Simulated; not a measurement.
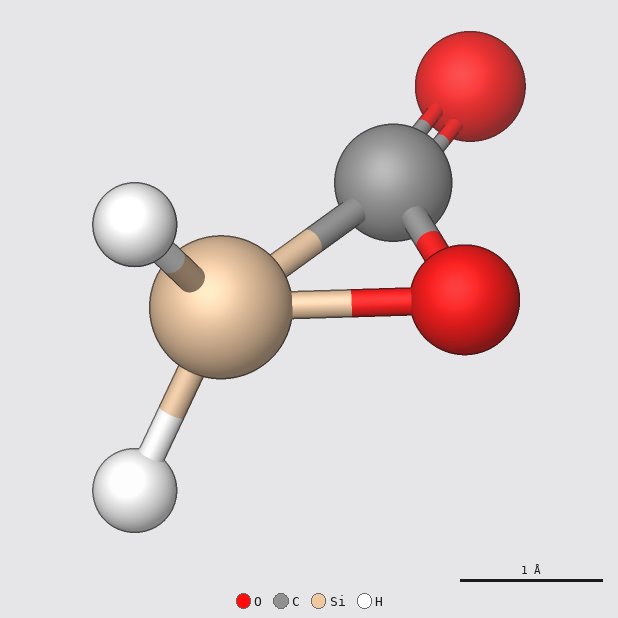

The picture shows the input geometry.

The calculation was set up as follows.

```yaml
crystal:
  periodic: [false, false, false]
  atoms:
    - {symbol: O, position_ang: [1.262371, -1.666579, 0.916653]}
    - {symbol: C, position_ang: [0.559832, -0.862170, 0.414520]}
    - {symbol: O, position_ang: [-0.629737, -0.998145, -0.249641]}
    - {symbol: Si, position_ang: [-0.201567, 0.667204, -0.211303]}
    - {symbol: H, position_ang: [0.133837, 1.265883, -1.520621]}
    - {symbol: H, position_ang: [-1.082637, 1.529708, 0.604192]}
basis:
  gaussian: {orbitals: def2-SVP}
hamiltonian: {xc: {name: revPBE}}
md: {timestep: 0.5 fs, n_steps: 50, ensemble: nvt_langevin, temperature: 500, initial_velocities: maxwell_boltzmann, friction: 0.01, seed: 253}
```

Command:

```sh
dft run in.yaml --threads 2 --pin off --events-out ev --progress --plain --max-ram 4352MiB
```

Result (its end):

```
mean field -13030.82252928 eV, -478.8738953424 hartree, gradient 2.7e-5 eV, S^2 0.000000; 1 other end points of the search recorded, 0 dependent functions left out
the calculation of the forces begins
reference -13030.82255967 eV, -478.8738964592 hartree; 19, 19 occupied and 51, 51 virtual orbitals, 756 factors
md step    50: t =    25.00 fs  T =   371.1 K  F+E_penalty+E_count = -13030.82252928 eV  E_kin = 0.287798 eV  (28 SCF iters)
Total energy: -13030.82255967 eV, -478.8738964592 hartree
Atom 0 at     1.238243    -1.654599     0.990691 Å, force    -1.407263     1.702981    -0.815110 eV/Å
Atom 1 at     0.468374    -0.846465     0.470711 Å, force     2.334121    -1.795997     1.270478 eV/Å
Atom 2 at    -0.671160    -1.011757    -0.193996 Å, force    -0.872595    -0.069354    -0.664513 eV/Å
Atom 3 at    -0.242593     0.740474    -0.215816 Å, force    -0.131131     1.368834    -0.943059 eV/Å
Atom 4 at     0.114074     1.427047    -1.654177 Å, force    -0.382010    -0.881980     1.410903 eV/Å
Atom 5 at    -1.325765     1.565223     0.502145 Å, force     0.458878    -0.324483    -0.258698 eV/Å
Dipole moment:    -0.239784     0.650118    -0.227166 e Å
```

The run converged.

Timing: the run behind this (6 atoms in its input) took 40 s of wall time on 2 threads of Arm Neoverse V1. The host was shared, so the time is rough. The program was a development build.
